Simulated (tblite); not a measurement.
**Run report: C₆H₄FNO₂, frequency calculation**

The run: frequency calculation of C₆H₄FNO₂, SMILES O=[N+]([O-])c1ccccc1F. Method and program: GFN2-xTB harmonic vibrations, gas phase (tblite 0.8.0).

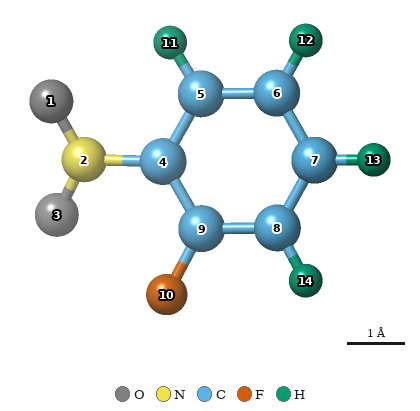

The structure (ball-and-stick view, seen at a tilt; atoms are numbered from 1 in the order of the input). Bond lengths as drawn: C–C 1.38 to 1.39 Å, C–F 1.33 Å, C–H 1.08 Å, C–N 1.45 Å and N–O 1.21 Å.

### Summary

| quantity | value |
| --- | --- |
| outcome | converged |
| total energy | −831.5424 eV |
| zero-point energy | 57.6190 kcal/mol |
| hardware | 1 CPU thread, shared host |
| peak memory | 0.18 GiB |

### The input
```
{"job": {"kind": "ir", "xc": "GFN2-xTB", "basis": "xTB"}, "charge": 0, "multiplicity": 1}
O      2.786735     1.161144    -0.452185
N      2.312004     0.084589    -0.161165
O      2.945038    -0.916373     0.071848
C      0.868354     0.017485    -0.071492
C      0.160555     1.200733     0.118463
C     -1.214560     1.180299     0.234962
C     -1.897646    -0.024824     0.153861
C     -1.209506    -1.207076    -0.050759
C      0.171802    -1.187149    -0.159476
F      0.806662    -2.337251    -0.385339
H      0.717510     2.123806     0.173183
H     -1.753419     2.101162     0.389743
H     -2.972374    -0.044417     0.245793
H     -1.721834    -2.152599    -0.129604
```

The first line tells a small driver script what to run in tblite; the rest is the geometry in Å.

Launch command:
```bash
OMP_NUM_THREADS=1 python <driver script> task.json out
```

### Output
```
mode    cm-1     km/mol
  1      40.9      0.31
  2     124.0      0.80
  3     196.6      1.50
  4     232.7      5.19
  5     333.0      1.20
  6     376.2      1.38
  7     413.3      4.50
  8     485.3      1.32
  9     521.1      5.62
 10     570.4      1.65
 11     642.0      7.93
 12     658.1     11.03
 13     741.8     78.78
 14     801.5     13.16
 15     808.4     25.12
 16     828.7     63.80
 17     884.3      1.44
 18     923.1      1.73
 19     931.2      0.11
 20    1075.9     10.85
 21    1087.8     40.38
 22    1161.0     17.42
 23    1174.2      2.08
 24    1229.7     22.77
 25    1241.3     61.46
 26    1327.7     32.06
 27    1334.4    412.18
 28    1423.0      8.12
 29    1459.8     65.04
 30    1576.5     17.21
 31    1589.8     27.10
 32    1675.0    412.87
 33    3100.3      2.75
 34    3103.0      1.92
 35    3114.4      8.50
 36    3118.7      4.43
```

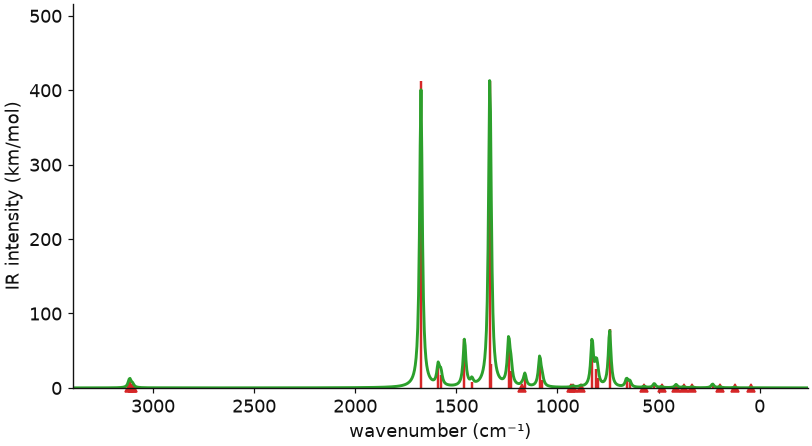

Harmonic infrared spectrum, unscaled: sticks (degenerate modes added up, dark ones marked on the axis) with a Lorentzian envelope of 16 cm⁻¹ full width, scaled to the tallest stick. 36 modes from 41 to 3119 cm⁻¹, none imaginary. The strongest line is at 1675 cm⁻¹ (413 km/mol).

The GFN2-xTB harmonic vibrations run behind this (14 atoms in its input) took 0.32 s of wall time on one thread of Arm Neoverse V2. The machine was shared, so the time is rough.
